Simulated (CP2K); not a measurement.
# Hydroxyacetonitrile: bond lengths and angles

Hydroxyacetonitrile (C₂H₃NO), its geometry optimised with PBE in CP2K. Hydrogen atoms carry no label.

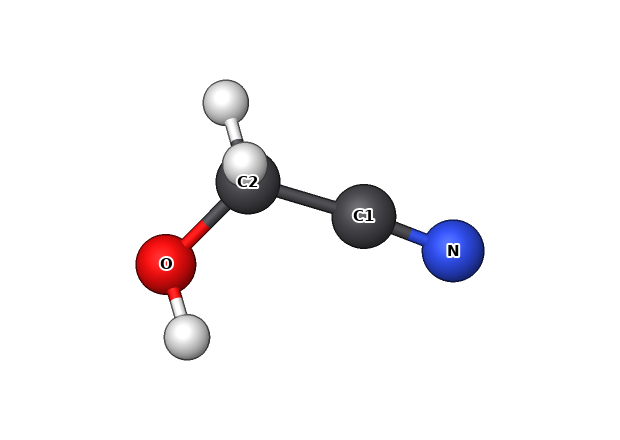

All atoms other than hydrogen lie in one plane, to within 0.01 Å. Among the bonds without hydrogen the shortest is an N–C bond with 1.164 Å, the longest a C–C bond with 1.469 Å.

```
 bond  length (Å)
 N–C1       1.164
C1–C2       1.469
 C2–O       1.428
```

| angle | degrees |
| --- | --- |
| N–C1–C2 | 175.7 |
| C1–C2–O | 111.6 |

Cost of the run (CP2K, relaxation, PBE, C2H3NO, 7 atoms, basis TZV2P-MOLOPT): 97 s of wall time on 2 threads of Arm Neoverse V1, shared host.
